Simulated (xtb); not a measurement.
# C12H10 (biphenyl): GFN2-xTB

Aim: energy and gradient of C12H10 (biphenyl). 

The results are computed with xtb 6.7.1 later snapshot.

8 further runs of the same task are left out: 8 set aside as unsound or not needed.

### 1 The structure to begin with

C12H10: 22 atoms, total charge 0, spin state singlet. As SMILES, `c1ccc(-c2ccccc2)cc1`. Geometry: optimised at GFN2-xTB. This is one conformer, not always the lowest.

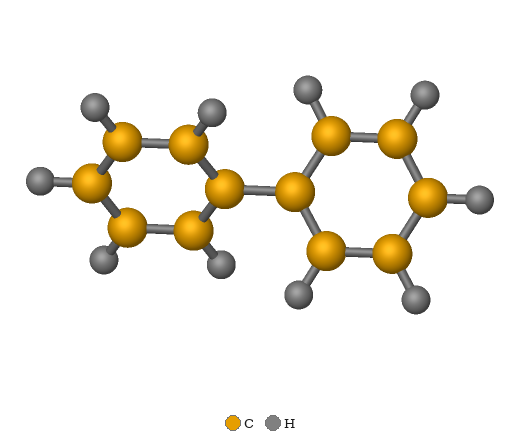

The structure, seen from a chosen angle (carbon amber, hydrogen grey).

### 2 Energy and gradient at GFN2-xTB

Contents of .CHRG:

```
0
```

Contents of .UHF:

```
0
```

Contents of start.xyz:

```xyz
22

C      1.96188600    -1.81851500    -2.29391100
C      1.39195700    -2.45775600    -1.20570200
C      0.61978100    -1.74568200    -0.30686400
C      0.40931400    -0.37960900    -0.47889700
C     -0.40958900     0.37953700     0.47871900
C     -1.59875900    -0.15088200     0.97326700
C     -2.36903900     0.56443800     1.87115500
C     -1.96165900     1.81856600     2.29406500
C     -0.77969800     2.35453800     1.81098700
C     -0.01098400     1.64294400     0.90881900
C      0.98960600     0.25353800    -1.57546200
C      1.75693400    -0.46117400    -2.47634600
H      2.56331500    -2.37585900    -2.99693700
H      1.55163400    -3.51590200    -1.05621900
H      0.19093800    -2.24631500     0.54927600
H     -1.92962000    -1.12204400     0.63431000
H     -3.29231500     0.14288300     2.24178700
H     -2.56284300     2.37597000     2.99725200
H     -0.45494700     3.33102500     2.14041800
H      0.91847100     2.05909300     0.54764300
H      0.81963100     1.30911500    -1.73160600
H      2.19597700     0.04207800    -3.32575400
```

The run is started by

```bash
$ xtb start.xyz --grad --acc 0.1 | tee xtb.out
```

Output:

```text
* xtb version 6.7.1
[...]
          :  # basis functions                  58          :
[...]
          :  # electrons                        58          :
[...]
          :  Hamiltonian                  GFN2-xTB          :
[...]
          :  net charge                          0          :
          :  unpaired electrons                  0          :
[...]
   *** convergence criteria satisfied after 11 iterations ***
[...]
         ::                     SUMMARY                     ::
         :::::::::::::::::::::::::::::::::::::::::::::::::::::
         :: total energy             -30.766759233475 Eh    ::
         :: gradient norm              0.000024848041 Eh/a0 ::
         :: HOMO-LUMO gap              3.843152458035 eV    ::
         ::.................................................::
         :: SCC energy               -31.379058049522 Eh    ::
         :: -> isotropic ES            0.001344981888 Eh    ::
         :: -> anisotropic ES          0.003916600372 Eh    ::
         :: -> anisotropic XC          0.021735257980 Eh    ::
         :: -> dispersion             -0.020935303223 Eh    ::
         :: repulsion energy           0.612298816047 Eh    ::
         :: add. restraining           0.000000000000 Eh    ::
         :: total charge              -0.000000000000 e     ::
         :::::::::::::::::::::::::::::::::::::::::::::::::::::
[...]
        29        2.0000           -0.3843388             -10.4584 (HOMO)
        30                         -0.2431055              -6.6152 (LUMO)
[...]
     #   Z          covCN         q      C6AA      α(0)
     1   6          2.920    -0.031    28.778     8.797
     2   6          2.918    -0.030    28.742     8.791
     3   6          2.925    -0.034    28.840     8.807
     4   6          2.977     0.010    27.789     8.647
     5   6          2.977     0.010    27.789     8.647
     6   6          2.925    -0.034    28.840     8.807
     7   6          2.918    -0.030    28.742     8.791
     8   6          2.920    -0.031    28.778     8.797
     9   6          2.918    -0.030    28.742     8.791
    10   6          2.925    -0.034    28.840     8.807
    11   6          2.925    -0.034    28.840     8.807
    12   6          2.918    -0.030    28.742     8.791
    13   1          0.926     0.029     2.603     2.523
    14   1          0.926     0.029     2.601     2.522
[...]
     #   Z sym  total        # sym  WBO       # sym  WBO       # sym  WBO
 ---------------------------------------------------------------------------
     1   6      3.988 --     2      1.435    12      1.435    13      0.972
                             4      0.106
     2   6      3.992 --     3      1.451     1      1.435    14      0.971
                            11      0.109
     3   6      3.992 --     2      1.451     4      1.390    15      0.969
                            12      0.109
     4   6      3.989 --     3      1.390    11      1.390     5      1.045
                             1      0.106
     5   6      3.989 --     6      1.390    10      1.390     4      1.045
                             8      0.106
     6   6      3.992 --     7      1.451     5      1.390    16      0.969
                             9      0.109
     7   6      3.992 --     6      1.451     8      1.435    17      0.971
[...]
molecular dipole:
                 x           y           z       tot (Debye)
 q only:        0.000       0.000       0.000
   full:        0.000       0.000       0.000       0.000
molecular quadrupole (traceless):
[...]
          | TOTAL ENERGY              -30.766759233475 Eh   |
          | GRADIENT NORM               0.000024848041 Eh/α |
          | HOMO-LUMO GAP               3.843152458035 eV   |
           -------------------------------------------------
[...]
```

Standard error:

```text
normal termination of xtb
```

Wall time 0.042 s (1 thread of Arm Neoverse V1, shared host).

### 3 Results

Level: GFN2-xTB.

| quantity | value |
| --- | --- |
| total energy | -30.76676 Eh |
| dipole moment | 0.00 D |
| HOMO energy | -10.46 eV |
| LUMO energy | -6.62 eV |
| HOMO–LUMO gap | 3.84 eV |
| dispersion energy | -54.97 kJ/mol |
| largest force on an atom | 0.000 eV/Å |
| mean polarisability (D4 model) | 130.5 bohr³ |
